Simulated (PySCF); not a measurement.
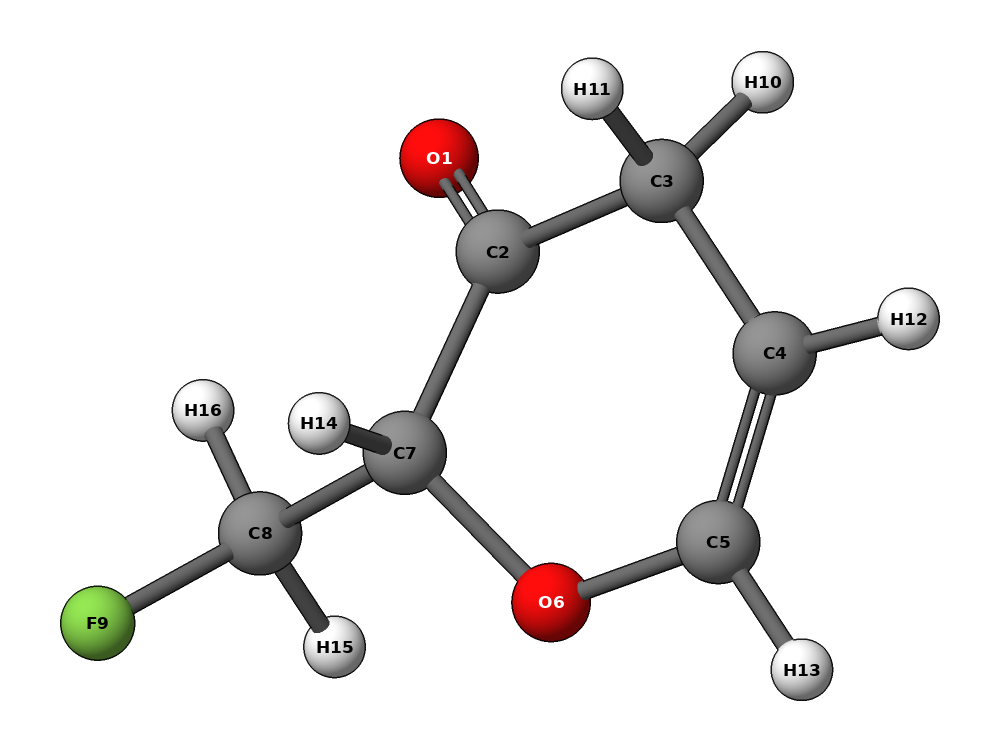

The questions are on isotropic NMR shieldings of the C atoms. Computed geometry: GFN2-xTB optimisation. No frequency run is at hand to confirm it as a minimum. Properties computed with GIAO PBE0/pcSseg-1 NMR shielding, non-relativistic, gas phase (PySCF 2.14.0).

Give the isotropic NMR shieldings of the C atoms atom by atom.

| atom | σ (ppm) |
| --- | --- |
| C2 | −20.3 |
| C3 | 147.9 |
| C4 | 85.1 |
| C5 | 35.8 |
| C7 | 100.4 |
| C8 | 99.8 |

Cost: the PBE0/pcSseg-1 NMR shielding run behind this (16 atoms in its input) needed 54 s of wall time on one thread of Arm Neoverse N1, with a peak memory of 0.84 GiB. The host was shared with other jobs.
